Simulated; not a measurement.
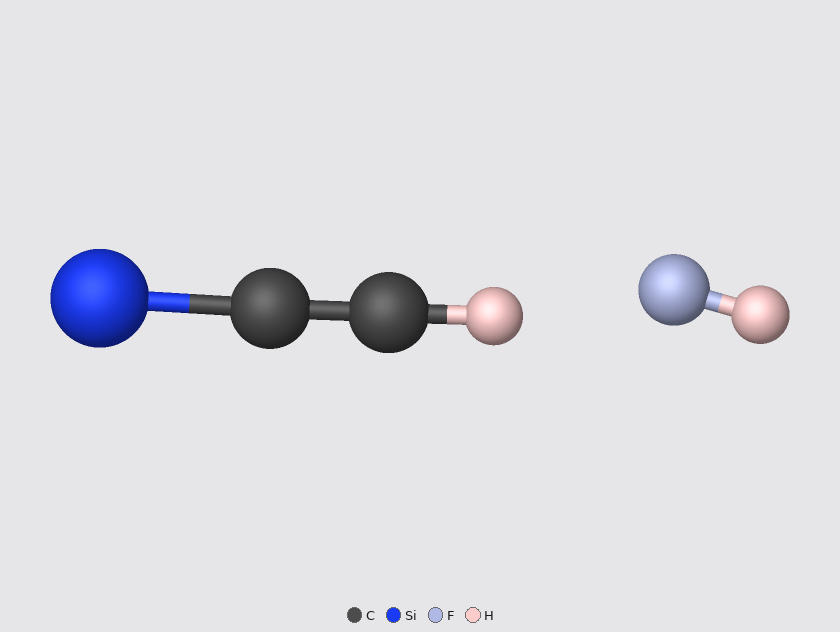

State: charge +1, singlet. Computed geometry: PBE0-D4/def2-TZVP optimisation. No frequency run is at hand to confirm it as a minimum. Properties computed with RKS PBE0-D4/def2-TZVPP.

### Give the HOMO energy (Kohn–Sham orbital) at this level.

−14.78 eV.

### What is the LUMO energy (Kohn–Sham orbital)?

−9.14 eV.

Cost: the PBE0-D4/def2-TZVPP run behind this (6 atoms in its input) took 1.6 s of wall time on 2 threads of Arm Neoverse V2. The host was shared with other jobs. The program was a development build.
